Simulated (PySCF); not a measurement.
# TlF (SMILES [F][Tl]) at TPSS/def2-TZVPPD (core potential)

Aim: the energy change on altering one bond length of TlF at TPSS/def2-TZVPPD (core potential), from 2 runs. Input form: a Python script.

The calculation is run with PySCF 2.14.0.

1 further run of the same task is left out (set aside as unsound or not needed).

## Step 1: Starting point

The species is TlF (2 atoms), meant as a singlet with charge 0. As SMILES, `[F][Tl]`. Geometry: the measured bond length.

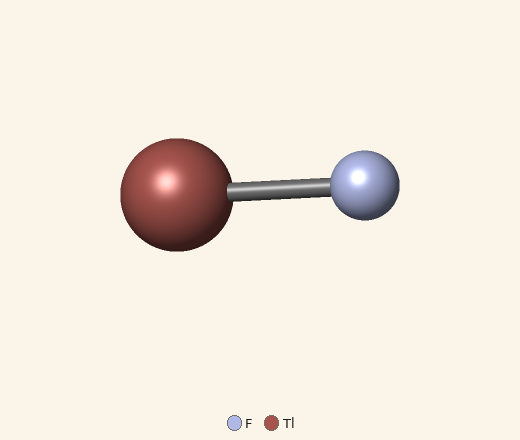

The structure, seen from a chosen angle (fluorine light blue, thallium brown).

## Step 2: A single-point energy at TPSS/def2-TZVPPD (core potential)

run.py

```python
# TlF
from pyscf import gto, dft

molecule = gto.M(
    atom=[
    ('F', (0.000000, 0.000000, 0.000000)),
    ('Tl', (0.000000, 0.000000, 2.084438)),
],
    ecp={'Tl': 'def2-svp'},
    verbose=3,
    max_memory=1860,
    basis='def2-tzvppd',
)

mf = dft.RKS(molecule, xc='tpss')
mf.conv_tol = 1e-10
mf.grids.level = 5
mf.kernel()
if not mf.converged:
    mf = mf.newton().run(mf.mo_coeff, mf.mo_occ)

etot = mf.e_tot
print('Final energy', etot)
```

Run with:

```bash
$ OMP_NUM_THREADS=1 python run.py
```

Standard output:

```text
converged SCF energy = -272.422258295912
Final energy -272.4222582959121
```

It took 38 s on 1 thread of Intel Xeon at 2.50GHz (Skylake/Cascade Lake), shared host; peak memory 0.51 GiB.

## Step 3: The distorted shape at the same level

input.py

```python
from pyscf import gto, dft

system = gto.M(
    atom=[
    ('F', (0.000000, 0.000000, -0.625362)),
    ('Tl', (0.000000, 0.000000, 2.084438)),
],
    max_memory=1860,
    basis='def2-tzvppd',
    ecp={'Tl': 'def2-svp'},
    verbose=3,
)

calc0 = dft.RKS(system, xc='tpss')
calc0.grids.level = 5
calc0.conv_tol = 1e-10
calc0.kernel()
if not calc0.converged:
    calc0 = calc0.newton().run(calc0.mo_coeff, calc0.mo_occ)

e_tot = calc0.e_tot
print('E = %.10f Eh' % e_tot)
```

Run with:

```bash
$ OMP_NUM_THREADS=1 python input.py
```

Standard output:

```text
converged SCF energy = -272.3859166554
E = -272.3859166554 Eh
```

Run time: 32 s. Hardware: 1 thread of Intel Xeon at 2.50GHz (Skylake/Cascade Lake), shared host; peak memory 0.51 GiB.

## Step 4: What came out

Level: TPSS/def2-TZVPPD (core potential).

| quantity | value |
| --- | --- |
| first shape: total energy | -272.42226 Eh |
| first shape: dipole moment | 3.87 D |
| first shape: HOMO energy | -6.69 eV |
| first shape: LUMO energy | -2.06 eV |
| first shape: HOMO–LUMO gap | 4.63 eV |
| distorted shape: total energy | -272.38592 Eh |
| distorted shape: dipole moment | 7.71 D |
| distorted shape: HOMO energy | -5.43 eV |
| distorted shape: LUMO energy | -2.84 eV |
| distorted shape: HOMO–LUMO gap | 2.59 eV |
| energy change with the F1–Tl2 bond stretched from 2.084 to 2.710 Å | 0.989 eV |

In words: With the F1–Tl2 bond stretched from 2.084 to 2.710 Å the energy rises by 0.99 eV (95.4 kJ/mol). The first shape isn't relaxed at this level, so the change isn't measured from a minimum.
